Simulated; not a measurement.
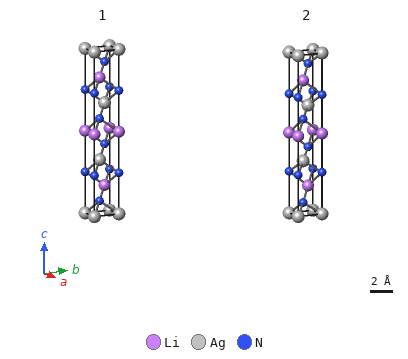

Two geometries of a crystal of LiAgN₂ (built on the LiRhO2 type) (coarse preliminary run), drawn at one scale. One is the start of a relaxation, the other its converged end. The picture is a ball-and-stick view of the conventional cell (3 times the calculation's cell), seen slightly off an axis. Lengths and directions refer to the drawn axes.

These are results of DFT PBE, scalar-relativistic, plane waves, PAW, not measurements. Settings: plane-wave cutoff 420 eV; k-point mesh 6 × 6 × 6; occupations gaussian; smearing width 0.1 eV; no spin polarisation; cell and atoms relaxed; force threshold 0.04 eV/Å; at most 70 steps.

Which geometry has the lower energy?

Structure 2 is the relaxed one. Case: LiRhO2 type (R-3m, No. 166). The energy falls by 96.5 meV per atom in 3 accepted moves (4 points after the start). Largest force component: 1.5 eV/Å at the start, 0.016 eV/Å at the end. The pressure goes from −12.62 to −0.17 GPa. The SCF was repeated once at an unchanged geometry on a basis and grid sized afresh for the cell, which shifted the energy by 1.6 meV per atom at most. The largest moves relative to the cell, 0.14 Å, are those of N atoms. Li and Ag stay in place. The drawn cell changes as follows: a = b 3.230 → 3.144 Å (−2.7 %), c 15.296 → 14.956 Å (−2.2 %); the volume changes by −7.4 %. Among the contacts that change: Ag–N 2.259 → 2.128 Å, Li–N 2.259 → 2.281 Å. Among the angles between lasting bonds that change: Li–N–Ag 180.0° → 174.2°, Li–N–Li 91.3° → 87.1°, N–Li–N 88.7° → 92.9°. The space group stays R-3m (No. 166). The run took 10 s on 1 thread of Arm Neoverse V1, on a shared host, peak memory 0.33 GiB.
